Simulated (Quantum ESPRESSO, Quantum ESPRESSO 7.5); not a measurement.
**1T-GeI2, 1 layer: vacuum convergence**

Wanted: the cheapest sound input for 1T-GeI2, 1 layer, from a series that sets result against time.

Program: Quantum ESPRESSO 7.5. Level of theory: plane-wave DFT, PBE, GBRV ultrasoft pseudopotentials. Results are calculated unless marked as measured.

## (1) Set-up

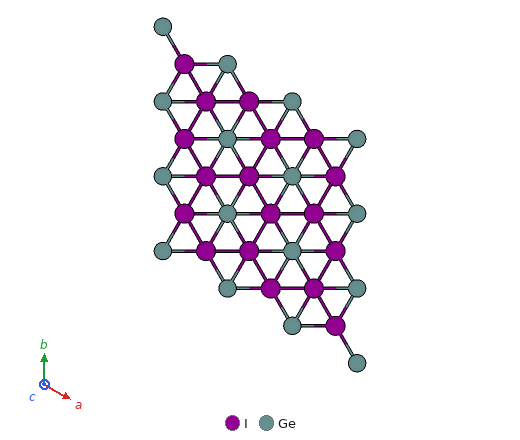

Start, viewed from above; iodine purple, germanium teal. 3×3×1 cells are drawn. Some periodic images of atoms are drawn too.

The cell holds 3 atoms: 2 I and 1 Ge. Its edges and angles: a = 4.330 Å, b = 4.330 Å, c = 25.789 Å, α = 90.0°, β = 90.0°, γ = 120.0°. It derives from GeI2. Vacuum lies along c.

This sheet is a model structure: its symmetry is held, and its stability is not tested here.

## (2) Self-consistent run: 24 Å of vacuum

The first run is the reference of the series.

c0.in reads:

```
&control
  prefix = 'c0'
  outdir = './out'
  pseudo_dir = './pseudo'
  calculation = 'scf'
  tprnfor = .true.
/
&system
  ibrav = 0
  nat = 3
  ntyp = 2
  ecutwfc = 40
  ecutrho = 200
  occupations = 'smearing'
  smearing = 'fd'
  degauss = 0.004
/
&electrons
  conv_thr = 1e-07
  mixing_beta = 0.4
  electron_maxstep = 120
  mixing_mode = 'local-TF'
/
ATOMIC_SPECIES
  I   126.9045  i_pbe_v1.uspp.F.UPF
  Ge  72.6300  ge_pbe_v1.4.uspp.F.UPF
CELL_PARAMETERS angstrom
  4.33000000000000 0.00000000000000 0.00000000000000
  -2.16500000000000 3.74988999838662 0.00000000000000
  0.00000000000000 0.00000000000000 25.78885438199983
ATOMIC_POSITIONS crystal
  I   0.666666666667 0.333333333333 0.465317296466
  Ge  0.000000000000 0.000000000000 0.500000000000
  I   0.333333333333 0.666666666667 0.534682703534
K_POINTS automatic
  6 6 1 0 0 0
```

The run is started by

```sh
OMP_NUM_THREADS=1 mpirun -n 4 pw.x -nk 2 -in c0.in > c0.out
```

What it wrote:

```text
Program PWSCF v.7.5 starts
[citation notice left out]

     Parallel version (MPI & OpenMP), running on       4 processor cores
     Number of MPI processes:                 4
     Threads/MPI process:                     1

     MPI processes distributed on     1 nodes
[...]
Current dimensions of program PWSCF are:
     Max number of different atomic species (ntypx) = 10
     Max number of k-points (npk) =  40000
     Max angular momentum in pseudopotentials (lmaxx) =  4
     Message from routine setup:
     using ibrav=0 with symmetry is DISCOURAGED, use correct ibrav instead

     K-points division:     npool     =       2
     R & G space division:  proc/nbgrp/npool/nimage =       2
     Subspace diagonalization in iterative solution of the eigenvalue problem:
     a serial algorithm will be used

     Parallelization info
     --------------------
     sticks:   dense  smooth     PW     G-vecs:    dense   smooth      PW
     Min         462     372    105                67520    48374    7587
     Max         463     373    106                67531    48387    7598
     Sum         925     745    211               135051    96761   15185

     Using Slab Decomposition

     bravais-lattice index     =            0
     lattice parameter (alat)  =       8.1825  a.u.
     unit-cell volume          =    2825.7587 (a.u.)^3
     number of atoms/cell      =            3
     number of atomic types    =            2
     number of electrons       =        28.00
     number of Kohn-Sham states=           18
     kinetic-energy cutoff     =      40.0000  Ry
     charge density cutoff     =     200.0000  Ry
     scf convergence threshold =      1.0E-07
     mixing beta               =       0.4000
     number of iterations used =            8  local-TF  mixing
     Exchange-correlation=  SLA  PW   PBX  PBC
                           (   1   4   3   4   0   0   0)

     celldm(1)=   8.182514  celldm(2)=   0.000000  celldm(3)=   0.000000
     celldm(4)=   0.000000  celldm(5)=   0.000000  celldm(6)=   0.000000

     crystal axes: (cart. coord. in units of alat)
               a(1) = (   1.000000   0.000000   0.000000 )
               a(2) = (  -0.500000   0.866025   0.000000 )
               a(3) = (   0.000000   0.000000   5.955856 )

     reciprocal axes: (cart. coord. in units 2 pi/alat)
               b(1) = (  1.000000  0.577350 -0.000000 )
               b(2) = (  0.000000  1.154701  0.000000 )
               b(3) = (  0.000000 -0.000000  0.167902 )

     PseudoPot. # 1 for I  read from file:
     ./pseudo/i_pbe_v1.uspp.F.UPF
     Pseudo is Ultrasoft + core correction, Zval =  7.0
     Generated by new atomic code, or converted to UPF format
     Using radial grid of  893 points,  6 beta functions with:
                l(1) =   0
                l(2) =   0
                l(3) =   1
                l(4) =   1
                l(5) =   2
                l(6) =   2
     Q(r) pseudized with  8 coefficients,  rinner =    1.500   1.500   1.500
                                                       1.500   1.500

     PseudoPot. # 2 for Ge read from file:
     ./pseudo/ge_pbe_v1.4.uspp.F.UPF
     Pseudo is Ultrasoft + core correction, Zval = 14.0
     Generated by new atomic code, or converted to UPF format
     Using radial grid of  873 points,  6 beta functions with:
                l(1) =   0
                l(2) =   0
                l(3) =   1
                l(4) =   1
                l(5) =   2
                l(6) =   2
     Q(r) pseudized with  8 coefficients,  rinner =    1.400   1.400   1.400
                                                       1.400   1.400

     atomic species   valence    mass     pseudopotential
     I                 7.00   126.90450     I ( 1.00)
     Ge               14.00    72.63000     Ge( 1.00)

     12 Sym. Ops., with inversion, found

   Cartesian axes

     site n.     atom                  positions (alat units)
         1        I      tau(   1) = (   0.5000000   0.2886751   2.7713626  )
         2        Ge     tau(   2) = (   0.0000000   0.0000000   2.9779278  )
         3        I      tau(   3) = (  -0.0000000   0.5773503   3.1844929  )

     number of k points=     7  Fermi-Dirac smearing, width (Ry)=  0.0040
                       cart. coord. in units 2pi/alat
        k(    1) = (   0.0000000   0.0000000   0.0000000), wk =   0.0555556
        k(    2) = (   0.0000000   0.1924501   0.0000000), wk =   0.3333333
        k(    3) = (   0.0000000   0.3849002   0.0000000), wk =   0.3333333
        k(    4) = (   0.0000000  -0.5773503   0.0000000), wk =   0.1666667
        k(    5) = (   0.1666667   0.2886751   0.0000000), wk =   0.3333333
        k(    6) = (   0.1666667   0.4811252   0.0000000), wk =   0.6666667
        k(    7) = (   0.3333333   0.5773503   0.0000000), wk =   0.1111111

     Dense  grid:   135051 G-vectors     FFT dimensions: (  40,  40, 225)

     Smooth grid:    96761 G-vectors     FFT dimensions: (  36,  36, 200)

     Estimated max dynamical RAM per process >     156.34 MB

     Estimated total dynamical RAM >     592.38 MB

     Check: negative core charge=   -0.000002

     Initial potential from superposition of free atoms

     starting charge      27.9989, renormalised to      28.0000

     negative rho (up, down):  4.244E-04 0.000E+00
     Starting wfcs are   17 randomized atomic wfcs +    1 random wfcs

     total cpu time spent up to now is        1.0 secs

     per-process dynamical memory:    55.5 Mb

     Self-consistent Calculation

     iteration #  1     ecut=    40.00 Ry     beta= 0.40
     Davidson diagonalization with overlap
     ethr =  1.00E-02,  avg # of iterations =  4.9

     Threshold (ethr) on eigenvalues was too large:
     Diagonalizing with lowered threshold

     Davidson diagonalization with overlap
     ethr =  4.89E-05,  avg # of iterations =  5.3

     negative rho (up, down):  4.815E-05 0.000E+00

     total cpu time spent up to now is        2.2 secs

     total energy              =    -344.74798491 Ry
     estimated scf accuracy    <       0.01407957 Ry

     iteration #  2     ecut=    40.00 Ry     beta= 0.40
[...]
negative rho (up, down):  3.535E-05 0.000E+00

[...]
total energy              =    -344.74618837 Ry
     estimated scf accuracy    <       0.00757295 Ry

     iteration #  3     ecut=    40.00 Ry     beta= 0.40
[...]
negative rho (up, down):  1.823E-06 0.000E+00

[...]
total energy              =    -344.74689932 Ry
     estimated scf accuracy    <       0.00032705 Ry

     iteration #  4     ecut=    40.00 Ry     beta= 0.40
[...]
negative rho (up, down):  8.502E-08 0.000E+00

[...]
total energy              =    -344.74693570 Ry
     estimated scf accuracy    <       0.00013531 Ry

     iteration #  5     ecut=    40.00 Ry     beta= 0.40
[...]
negative rho (up, down):  1.484E-08 0.000E+00

[...]
total energy              =    -344.74694256 Ry
     estimated scf accuracy    <       0.00005930 Ry

     iteration #  6     ecut=    40.00 Ry     beta= 0.40
[...]
negative rho (up, down):  8.447E-06 0.000E+00

[...]
total energy              =    -344.74693987 Ry
     estimated scf accuracy    <       0.00003558 Ry

     iteration #  7     ecut=    40.00 Ry     beta= 0.40
[...]
negative rho (up, down):  4.596E-04 0.000E+00

[...]
total energy              =    -344.74693502 Ry
     estimated scf accuracy    <       0.00001650 Ry

     iteration #  8     ecut=    40.00 Ry     beta= 0.40
[...]
negative rho (up, down):  4.069E-04 0.000E+00

[...]
total energy              =    -344.74693734 Ry
     estimated scf accuracy    <       0.00000422 Ry

     iteration #  9     ecut=    40.00 Ry     beta= 0.40
[...]
negative rho (up, down):  2.078E-04 0.000E+00

[...]
total energy              =    -344.74693711 Ry
     estimated scf accuracy    <       0.00000216 Ry

     iteration # 10     ecut=    40.00 Ry     beta= 0.40
[...]
negative rho (up, down):  1.611E-04 0.000E+00

[...]
total energy              =    -344.74693743 Ry
     estimated scf accuracy    <       0.00000015 Ry

     iteration # 11     ecut=    40.00 Ry     beta= 0.40
[...]
negative rho (up, down):  1.656E-04 0.000E+00

[...]
End of self-consistent calculation

          k = 0.0000 0.0000 0.0000 ( 12057 PWs)   bands (ev):

   -26.9612 -26.9612 -26.9103 -26.9073 -26.9073 -18.4138 -14.6482  -8.0083
    -6.5333  -6.5333  -6.2907  -6.2907  -5.1148  -4.8611  -0.9200   0.3156
     0.3156   1.7515

          k = 0.0000 0.1925 0.0000 ( 12062 PWs)   bands (ev):

   -26.9630 -26.9597 -26.9084 -26.9080 -26.9075 -18.1670 -14.7398  -9.5138
    -7.6668  -7.4424  -5.7613  -5.0169  -4.0096  -3.6833  -1.0079  -0.0821
     0.3541   1.9004

          k = 0.0000 0.3849 0.0000 ( 12066 PWs)   bands (ev):

   -26.9667 -26.9566 -26.9093 -26.9080 -26.9045 -17.4708 -15.1874 -11.1817
    -8.4842  -7.8024  -5.6590  -4.0751  -4.0460  -2.4122  -0.4950   1.1179
     1.6785   2.6500

          k = 0.0000-0.5774 0.0000 ( 12110 PWs)   bands (ev):

   -26.9687 -26.9550 -26.9099 -26.9082 -26.9026 -16.7605 -15.8360 -11.7328
    -8.7666  -7.8392  -5.7042  -4.4626  -3.8242  -1.8661   0.1712   2.1741
     2.8982   2.9616

          k = 0.1667 0.2887 0.0000 ( 12074 PWs)   bands (ev):

   -26.9648 -26.9583 -26.9088 -26.9080 -26.9056 -17.6919 -14.9899 -10.9453
    -8.6470  -7.1062  -5.3841  -4.9898  -3.6676  -2.8753  -0.1989   0.6534
     0.7398   2.4376

          k = 0.1667 0.4811 0.0000 ( 12072 PWs)   bands (ev):

   -26.9663 -26.9574 -26.9096 -26.9085 -26.9028 -16.8694 -15.6047 -12.1090
    -8.6152  -7.6335  -5.3716  -4.7108  -3.5816  -2.3285   0.5329   1.2684
     2.4679   2.9206

[...]
the Fermi energy is    -1.4567 ev

!    total energy              =    -344.74693744 Ry
     estimated scf accuracy    <       0.00000002 Ry
     smearing contrib. (-TS)   =      -0.00000643 Ry
     internal energy E=F+TS    =    -344.74693101 Ry

     The total energy is F=E-TS. E is the sum of the following terms:
     one-electron contribution =   -1219.25515710 Ry
     hartree contribution      =     620.07970734 Ry
     xc contribution           =    -155.60515558 Ry
     ewald contribution        =     410.03367433 Ry

     convergence has been achieved in  11 iterations

     negative rho (up, down):  1.656E-04 0.000E+00

     Forces acting on atoms (cartesian axes, Ry/au):

     atom    1 type  1   force =     0.00000000    0.00000000   -0.19588601
     atom    2 type  2   force =     0.00000000   -0.00000000    0.00000000
     atom    3 type  1   force =     0.00000000   -0.00000000    0.19588601

     Total force =     0.277025     Total SCF correction =     0.000088

[...]
=------------------------------------------------------------------------------=
   JOB DONE.
=------------------------------------------------------------------------------=
```

It took 9.8 s on 4 MPI ranks of AMD EPYC 9R45, shared host; peak memory 0.62 GiB; 38 s of CPU time.

Read from the output:

| Item | Value |
| --- | --- |
| free energy | -4690.5210 eV |
| Fermi energy | -1.457 eV |
| valence top, on the run's zero | -1.866 eV |
| conduction bottom, on the run's zero | -1.008 eV |
| gap by band count | 0.8583 eV |

The program's own clock; routines nest. Time by routine:

```csv
routine,wall time (s),calls
PWSCF,9.16,1
electrons,7.91,1
c_bands,2.61,12
cegterg,2.32,48
sum_band,2.17,12
h_psi,1.94,195
fftw,1.86,5098
vloc_psi,1.69,195
newd,1.59,12
mix_rho,1.28,12
ffts,1.03,1254
init_run,0.93,1
fft,0.43,166
v_of_rho,0.39,12
```

The run needed 11 iterations to bring the estimated error under 1e-07 Ry; the largest force on any atom, held or free, is 5.04 eV/Å, so this geometry is far from relaxed and its levels are not those of the real material.

## (3) Electrostatic potential

The vacuum level is read from the electrostatic potential (plot_num = 11), averaged over planes.

c0.pot.in reads:

```
&inputpp
  prefix = 'c0'
  outdir = './out'
  filplot = 'c0.pot.dat'
  plot_num = 11
/
```

The run is started by

```sh
OMP_NUM_THREADS=1 mpirun -n 4 pp.x -in c0.pot.in > c0.pot.out
```

What it wrote:

```text
[banner, memory and clock lines left out]
Program POST-PROC v.7.5 starts

          URL

     ./out/c0.save/

     IMPORTANT: XC functional enforced from input :
     Exchange-correlation= PBE
                           (   1   4   3   4   0   0   0)
     Any further DFT definition will be discarded
     Please, verify this is what you really want

     Check: negative core charge=   -0.000002

     negative rho (up, down):  1.656E-04 0.000E+00

     Calling punch_plot, plot_num =  11
     Writing data to file  c0.pot.dat
     Message from routine chdens:
     namelist plot not found or invalid, exiting
```

The job ended after 1.3 s (4 MPI ranks; peak memory 0.15 GiB).

Numbers from this step:

```
potential in the middle of the vacuum, over the valence top : 4.371 eV
```

Electrostatic potential energy of an electron; zero at the highest filled level of the SCF mesh. The potential energy, planar mean by z:

```csv
z (Å),"potential energy, planar mean (eV)"
0.0,4.37
2.5,4.37
5.0,4.37
7.5,4.37
10.0,4.20
12.5,-13.6
15.0,2.79
17.5,4.37
20.0,4.37
22.5,4.37
25.0,4.37
```

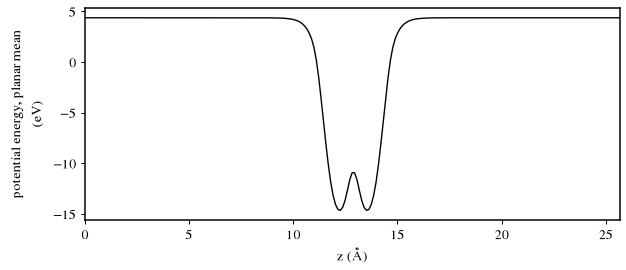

Potential energy, planar mean, plotted against z.

Inside the slab this potential holds the local part of the pseudopotentials, which can be repulsive at the nuclei; only its value in the vacuum has a meaning of its own.

## (4) SCF with pw.x: 18 Å of vacuum

c2.in is the input of step 2 with these lines changed:

```diff
@@ -1,3 +1,3 @@
 &control
-  prefix = 'c0'
+  prefix = 'c2'
   outdir = './out'
@@ -29,7 +29,7 @@
   -2.16500000000000 3.74988999838662 0.00000000000000
-  0.00000000000000 0.00000000000000 25.78885438199983
+  0.00000000000000 0.00000000000000 19.78885438199983
 ATOMIC_POSITIONS crystal
-  I   0.666666666667 0.333333333333 0.465317296466
+  I   0.666666666667 0.333333333333 0.454801466839
   Ge  0.000000000000 0.000000000000 0.500000000000
-  I   0.333333333333 0.666666666667 0.534682703534
+  I   0.333333333333 0.666666666667 0.545198533161
 K_POINTS automatic
```

The run is started by

```sh
OMP_NUM_THREADS=1 mpirun -n 4 pw.x -nk 2 -in c2.in > c2.out
```

What it wrote:

```text
[banner, memory and clock lines left out]
Program PWSCF v.7.5 starts
[...]
Message from routine setup:
[...]
number of electrons       =        28.00
     number of Kohn-Sham states=           18
     kinetic-energy cutoff     =      40.0000  Ry
     charge density cutoff     =     200.0000  Ry
[...]
number of k points=     7  Fermi-Dirac smearing, width (Ry)=  0.0040
[...]
Dense  grid:   103717 G-vectors     FFT dimensions: (  40,  40, 180)
[...]
negative rho (up, down):  3.078E-04 0.000E+00
     Starting wfcs are   17 randomized atomic wfcs +    1 random wfcs
[...]
negative rho (up, down):  1.792E-05 0.000E+00
[...]
estimated scf accuracy    <       0.01407716 Ry
[...]
negative rho (up, down):  5.870E-06 0.000E+00
[...]
estimated scf accuracy    <       0.00756403 Ry
[...]
negative rho (up, down):  7.575E-08 0.000E+00
[...]
estimated scf accuracy    <       0.00031152 Ry
[...]
estimated scf accuracy    <       0.00012546 Ry
[...]
estimated scf accuracy    <       0.00005117 Ry
[...]
negative rho (up, down):  1.959E-07 0.000E+00
[...]
estimated scf accuracy    <       0.00002740 Ry
[...]
negative rho (up, down):  9.567E-05 0.000E+00
[...]
estimated scf accuracy    <       0.00000902 Ry
[...]
negative rho (up, down):  7.547E-05 0.000E+00
[...]
estimated scf accuracy    <       0.00000103 Ry
[...]
negative rho (up, down):  1.007E-04 0.000E+00
[...]
estimated scf accuracy    <       0.00000048 Ry
[...]
negative rho (up, down):  1.140E-04 0.000E+00
[...]
the Fermi energy is    -0.6965 ev
!    total energy              =    -344.74693954 Ry
     estimated scf accuracy    <       0.00000003 Ry
     smearing contrib. (-TS)   =      -0.00000642 Ry
     internal energy E=F+TS    =    -344.74693312 Ry
[...]
one-electron contribution =    -902.75096937 Ry
     hartree contribution      =     462.60820620 Ry
     xc contribution           =    -155.60512358 Ry
     ewald contribution        =     251.00095363 Ry
     convergence has been achieved in  10 iterations
     negative rho (up, down):  1.140E-04 0.000E+00
[...]
Total force =     0.277029     Total SCF correction =     0.000124
[...]
```

Wall time 7.5 s (4 MPI ranks); peak memory 0.61 GiB; 29 s of CPU time.

Read from the output:

```
free energy                          : -4690.5211 eV
Fermi energy                         : -0.6965 eV
valence top, on the run's zero       : -1.106 eV
conduction bottom, on the run's zero : -0.2475 eV
gap by band count                    : 0.8584 eV
```

The program's own clock; routines nest. Time by routine:

```csv
routine,wall time (s),calls
PWSCF,6.82,1
electrons,5.54,1
c_bands,1.9,11
cegterg,1.68,44
sum_band,1.51,11
h_psi,1.41,178
fftw,1.37,4750
vloc_psi,1.25,178
newd,1.12,11
init_run,1.02,1
mix_rho,0.84,11
ffts,0.81,1129
fft,0.52,153
hinit0,0.46,1
```

## (5) Potential by pp.x

c2.pot.in reads:

```
&inputpp
  prefix = 'c2'
  outdir = './out'
  filplot = 'c2.pot.dat'
  plot_num = 11
/
```

The run is started by

```sh
OMP_NUM_THREADS=1 mpirun -n 4 pp.x -in c2.pot.in > c2.pot.out
```

The job ended after 1.4 s (4 MPI ranks; peak memory 0.12 GiB).

Read from the output:

```
potential in the middle of the vacuum, over the valence top : 4.370 eV
```

Counted from each run's own zero (the valence top), the vacuum level differs from the first run's by -1 meV.

(Continued in part 2 of 2.)

[Logs are printed without paths, hosts, clocks, repeated set-up lines and the standing remarks that a program may print on its own settings, such as how far it seeks lower states.]

[Hosts, paths, dates, database ids (printed as entryN), source tags and the programs' standing remarks are cut or masked in the printed files.]

[Maps of the electrostatic potential energy from the unnamed code leave out the sawtooth potential of an applied field or a dipole correction, so their vacuum need not be flat; planar profiles and work functions include it.]
